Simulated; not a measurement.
# KPt: structure types compared, part 2 of 2

Which of 2 starting structures gives the lowest energy for KPt? Each is relaxed alike.

DFT PBE, scalar-relativistic, plane waves, PAW.

## (4) Second relaxation, mesh chosen anew (candidate A)

input.yaml reads:

```yaml
crystal:
  lattice:
    - [2.9414378569, 0.0, 0.0]
    - [0.0, 2.9414378569, 0.0]
    - [0.0, 0.0, 5.0839000403]
  atoms:
    - { symbol: K, position: [0.5, 0.5, 0.5] }
    - { symbol: Pt, position: [0.0, 0.0, 0.0] }
basis:
  ecutwfc: 420
kpoints:
  mp_grid: { grid: [18, 18, 12] }
hamiltonian:
  xc: pbe
scf:
  occupations: { method: gaussian, width: 0.1 }
output:
  forces: true
  stress: true
  eigenvalues: true
relax:
  adjacent_minimum: "off"
  f_tol: 0.01
  max_steps: 80
  cell: { stress_tol: 0.05 }
```

On the command line:

```sh
dft run input.yaml --threads 1 --pin off --max-ram 2560MiB --backend cpu --events-out ev --progress --plain --runs-dir out
```

What it wrote, cut to the lines that bear on the results:

```text
Warning: RAYON_NUM_THREADS=1 ignored (pool sized by the plan → 1); use --threads N
[...]
Pseudopotentials: kind: paw
Pseudopotential: K, paw, valence charge 9, recommended cutoff 420 eV (normal), K.paw
Pseudopotential: Pt, paw, valence charge 18, recommended cutoff 420 eV (normal), Pt.paw
Functional definition: PBE
[...]
Crystal: 2 atoms, lattice volume = 43.986 Å³
Basis set: ecut = 420 eV, 829 PW (Γ), exchange–correlation on 40×40×72 points (8 copies of the dense FFT grid, shifted against one another)
Bands: 18, of which v1, the nominal top of the filled ones, is band 14 counted from 1 (13 counted from 0)
Symmetry: 16 space group operations
Space group: P4/mmm (ITA 123), of the structure as read, at distance tolerance 3.5e-5 Å
k-points: 385 of 3888
[...]
SCF iter   1: F=—  HF=-14060.367782 eV  |F-HF|=—  |Δ(HF+E_count)|=         —  Δρ=4.90e-3  dr2=6.90e-3  ethr=1.77e-3  ⟨swp⟩=5.7  Hψ=35493  notcnv=0
[...]
  atom   1  K      0.00000000     0.00000000     0.00000000
  atom   2  Pt     0.00000000     0.00000000     0.00000000
[...]
--- Stress (GPa, compression-positive) ---
       -0.008093       0.000000       0.000000
        0.000000      -0.008093       0.000000
        0.000000       0.000000       0.008635
  P = ⅓ Tr σ = -0.0025 GPa (-0.025 kbar)
--- Band table (eV; the first three rows and the last of 385) ---
  k-point 0: bands = ["-85.3085", "-39.5154", "-39.5154", "-39.4753", "-19.4918", "-2.8196", "-2.1000", "-2.1000", "6.2043", "8.2882", "8.9663", "10.9637", "10.9637", "11.7942", "14.4832", "15.1293", "15.9730", "21.2058"]
[...]
--- Relaxed structure (2 steps of the walk, 2 accepted, 1 SCFs on fresh bases) ---
  F+E_penalty+E_count = -14060.36555833 eV   max|allowed force component| = 0.000e0 eV/Å   (the final SCF, on the basis selected at the relaxed cell)
  cell:  # Å, volume = 43.9430 Å³
    - [2.9394854756179725, 0.0, 0.0]
    - [0.0, 2.9394854756179725, 0.0]
    - [0.0, 0.0, 5.085653792019745]
  atoms:
    - { symbol: K, position: [0.5, 0.5, 0.5] }
    - { symbol: Pt, position: [2.301883565159597e-36, 0.0, 0.0] }
```

Wall time 34 s (1 thread of Arm Neoverse V2, shared host); peak memory 0.52 GiB.

Relaxation path:

```csv
step,E - E(step 1) (eV/cell),largest force component (eV/Å),pressure (GPa),volume (Å³)
1,0.0000,0.0000,-0.05,43.99
2,0.0000,0.0000,0.00,43.94
3,0.0000,0.0000,0.00,43.94
```

Step 1 is the start. Step 3 repeats the geometry before it on a plane-wave basis chosen anew for that cell, so its energy need not be comparable with the rows above.

|  | before | after | change |
| --- | --- | --- | --- |
| a (Å) | 2.941 | 2.939 | -0.1 % |
| b (Å) | 2.941 | 2.939 | -0.1 % |
| c (Å) | 5.084 | 5.086 | 0.0 % |
| volume (Å³/atom) | 21.99 | 21.97 | -0.1 % |
| shortest distance (Å) | 2.941 | 2.939 | -0.1 % |
| space group (0.01 Å) | P4/mmm | P4/mmm | same |

Forces and stress were held to the start's 16 operations: a distortion of lower symmetry was not tested.

## (5) Candidate B: caesium chloride type (Pm-3m, No. 221)

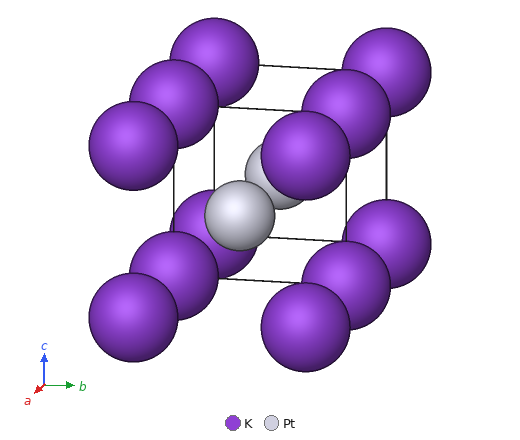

The start of candidate B, seen slightly off an axis (potassium purple, platinum light grey); 2×1×1 cells, with atoms on the faces drawn twice.

```cif
data_structure
_symmetry_space_group_name_H-M 'P 1'
_symmetry_Int_Tables_number 1
_cell_length_a 3.7621
_cell_length_b 3.7621
_cell_length_c 3.7621
_cell_angle_alpha 90.000
_cell_angle_beta 90.000
_cell_angle_gamma 90.000
_cell_volume 53.25
loop_
_atom_site_label
_atom_site_type_symbol
_atom_site_fract_x
_atom_site_fract_y
_atom_site_fract_z
_atom_site_occupancy
K1 K 0.00000 0.00000 0.00000 1
Pt1 Pt 0.50000 0.50000 0.50000 1
```

## (6) Quick check of gap, pressure and forces (candidate B)

input.yaml reads:

```yaml
crystal:
  lattice:
    - [3.7620670092, 0.0, 0.0]
    - [0.0, 3.7620670092, 0.0]
    - [0.0, 0.0, 3.7620670092]
  atoms:
    - { symbol: K, position: [0.0, 0.0, 0.0] }
    - { symbol: Pt, position: [0.5, 0.5, 0.5] }
basis:
  ecutwfc: 420
kpoints:
  mp_grid: { grid: [6, 6, 6] }
hamiltonian:
  xc: pbe
scf:
  occupations: { method: gaussian, width: 0.1 }
  lower_state_search: "off"
output:
  forces: true
  stress: true
  eigenvalues: true
```

On the command line:

```sh
dft run input.yaml --threads 1 --pin off --max-ram 2560MiB --backend cpu --events-out ev --progress --plain --runs-dir out
```

What it wrote, cut to the lines that bear on the results:

```text
[...]
SCF converged after 7 iterations
Free energy (F): -14059.628050 eV
[...]
E sigma→0 (E₀):  -14059.625387 eV
Entropy (-TS):   -0.005327 eV (-2.663 meV/atom)
Fermi energy:    7.809555 eV
[...]
--- Forces (eV/Å), atoms counted from 1 ---
  atom   1  K     -0.00000000     0.00000000     0.00000000
  atom   2  Pt     0.00000000    -0.00000000    -0.00000000
[...]
--- Stress (GPa, compression-positive) ---
       -1.030668       0.000000       0.000000
        0.000000      -1.030668       0.000000
        0.000000       0.000000      -1.030668
  P = ⅓ Tr σ = -1.0307 GPa (-10.307 kbar)
--- Band table (eV; the first three rows and the last of 20) ---
  k-point 0: bands = ["-88.2064", "-42.4756", "-42.4756", "-42.4756", "-20.9568", "-4.3682", "-4.3682", "-4.3682", "4.4785", "6.3020", "6.3020", "7.4525", "7.4525", "7.4525", "14.6665", "14.6665", "16.4180", "16.4180"]
[...]
```

Run time: 0.98 s. Hardware: 1 thread of Arm Neoverse V2, shared host; peak memory 0.29 GiB.

The probe gives pressure -1.0 GPa, largest force 0.00 eV/Å, gap on this mesh none (metal). The gap decides the next run's mesh: 14×14×14 points.

## (7) The relaxation (candidate B)

Edit input.yaml of step 6 so:

```diff
@@ -11,3 +11,3 @@
 kpoints:
-  mp_grid: { grid: [6, 6, 6] }
+  mp_grid: { grid: [14, 14, 14] }
 hamiltonian:
@@ -16,3 +16,2 @@
   occupations: { method: gaussian, width: 0.1 }
-  lower_state_search: "off"
 output:
@@ -21 +20,10 @@
   eigenvalues: true
+  write_density: true
+  write_potential: true
+  elf: true
+  volumetric_format: npy
+relax:
+  adjacent_minimum: "off"
+  f_tol: 0.01
+  max_steps: 80
+  cell: { stress_tol: 0.05 }
```

On the command line:

```sh
dft run input.yaml --threads 1 --pin off --max-ram 2560MiB --backend cpu --events-out ev --progress --plain --runs-dir out
```

What it wrote, cut to the lines that bear on the results:

```text
Warning: RAYON_NUM_THREADS=1 ignored (pool sized by the plan → 1); use --threads N
[...]
[... 4 set-up lines as earlier in the session ...]
[...]
Crystal: 2 atoms, lattice volume = 53.245 Å³
Basis set: ecut = 420 eV, 1021 PW (Γ), exchange–correlation on 54×54×54 points (8 copies of the dense FFT grid, shifted against one another)
Bands: 18, of which v1, the nominal top of the filled ones, is band 14 counted from 1 (13 counted from 0)
Symmetry: 48 space group operations
Space group: Pm-3m (ITA 221), of the structure as read, at distance tolerance 3.8e-5 Å
k-points: 120 of 2744
[...]
SCF iter   1: F=—  HF=-14059.593198 eV  |F-HF|=—  |Δ(HF+E_count)|=         —  Δρ=2.74e-3  dr2=5.14e-3  ethr=1.77e-3  ⟨swp⟩=5.2  Hψ=10545  notcnv=0
[...]
--- Stress (GPa, compression-positive) ---
        0.034976      -0.000000       0.000000
       -0.000000       0.034976      -0.000000
        0.000000      -0.000000       0.034976
  P = ⅓ Tr σ = 0.0350 GPa (0.350 kbar)
--- Band table (eV; the first three rows and the last of 120) ---
  k-point 0: bands = ["-87.6678", "-41.9459", "-41.9459", "-41.9459", "-20.4746", "-3.8763", "-3.8763", "-3.8763", "4.8609", "6.7230", "6.7230", "7.9604", "7.9604", "7.9604", "15.1892", "15.1892", "17.1054", "17.1054"]
[...]
--- Relaxed structure (3 steps of the walk, 3 accepted, 1 SCFs on fresh bases) ---
  F+E_penalty+E_count = -14059.59891317 eV   max|allowed force component| = 1.688e-29 eV/Å   (the final SCF, on the basis selected at the relaxed cell)
  cell:  # Å, volume = 51.3204 Å³
    - [3.7161783720492494, 3.691365726742202e-34, -3.2098832406453945e-35]
    - [1.1234591342258874e-34, 3.7161783720492494, 0.0]
    - [-3.2098832406453945e-35, 0.0, 3.7161783720492494]
  atoms:
    - { symbol: K, position: [-1.7064466065066944e-34, 8.318927206745278e-35, 8.532233032334815e-36] }
    - { symbol: Pt, position: [0.5, 0.5, 0.5] }
```

Wall time 20 s (1 thread of Arm Neoverse V2, shared host); peak memory 0.39 GiB.

Relaxation path:

```
step  energy from step 1 (eV/cell)  largest force component (eV/Å)  pressure (GPa)  volume (Å³)
   1                        0.0000                          0.0000           -0.89        53.25
   2                       -0.0045                          0.0000           -0.39        52.15
   3                       -0.0056                          0.0000            0.03        51.32
   4                       -0.0053                          0.0000            0.03        51.32
```

Step 1 is the start. Step 4 repeats the geometry before it on a plane-wave basis chosen anew for that cell, so its energy need not be comparable with the rows above.

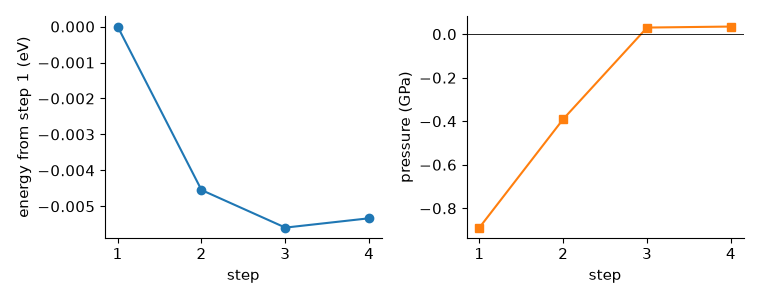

Energy and pressure along the relaxation.

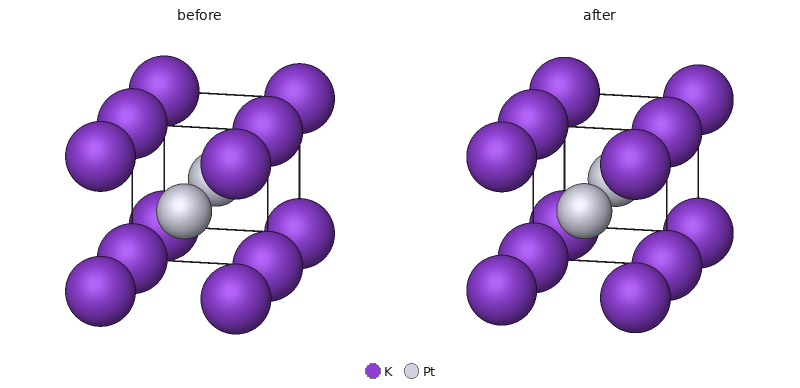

Before and after, at one scale. The change is too small to see at this scale.

|  | before | after | change |
| --- | --- | --- | --- |
| a (Å) | 3.762 | 3.716 | -1.2 % |
| b (Å) | 3.762 | 3.716 | -1.2 % |
| c (Å) | 3.762 | 3.716 | -1.2 % |
| volume (Å³/atom) | 26.62 | 25.66 | -3.6 % |
| shortest distance (Å) | 3.258 | 3.218 | -1.2 % |
| space group (0.01 Å) | Pm-3m | Pm-3m | same |

The run keeps the 48 symmetry operations of the start, so it could not have lowered the symmetry.

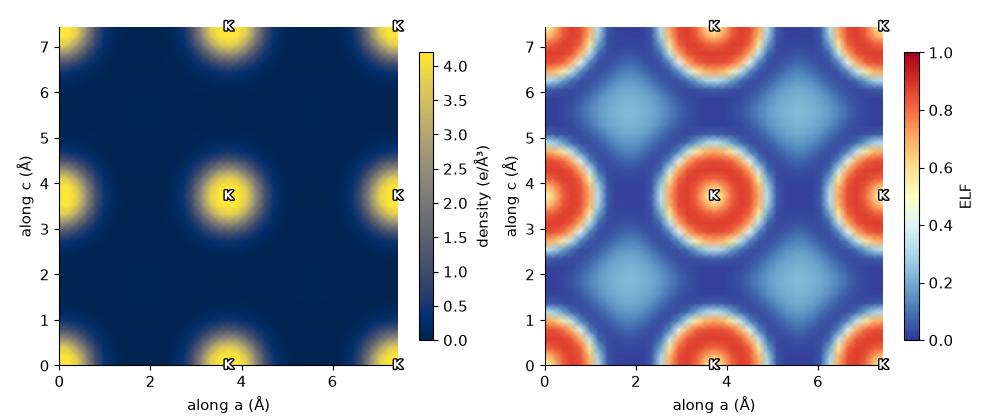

Density (left) and ELF (right) in a lattice plane of the grid's cell (edges 3.72 and 3.72 Å, at 0.000 of the third edge), which holds K. Only atoms in the plane are labelled. Both are smooth fields of the valence electrons: close to the nuclei they are not physical.

## (8) Ranking

This closing draws on all 2 parts.

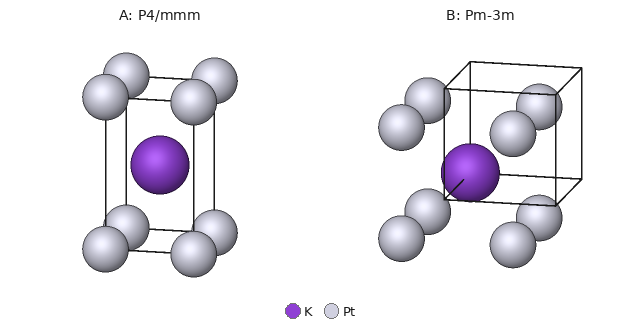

The relaxed structures, one cell each, at one scale.

Formation energies count from the elements, computed with the same settings in runs not shown here.

| candidate | start | space group at the end | atoms | volume (Å³/atom) | energy above the lowest (meV/atom) | gap on the mesh (eV) | formation energy (eV/atom) |
| --- | --- | --- | --- | --- | --- | --- | --- |
| A | CuAu (L1_0) type (P4/mmm, No. 123) | P4/mmm | 2 | 21.97 | 0.0 | 0.00 | +0.219 |
| B | caesium chloride type (Pm-3m, No. 221) | Pm-3m | 2 | 25.66 | 383.7 | 0.00 | +0.603 |

What this shows: The lowest is A, in P4/mmm; B follows 384 meV/atom higher. The ranking holds among these candidates alone. The lowest formation energy here, +0.22 eV/atom, is positive, so the elements lie lower than the structures tried; another structure of the compound can lie lower. Spin-orbit coupling is left out for Pt.
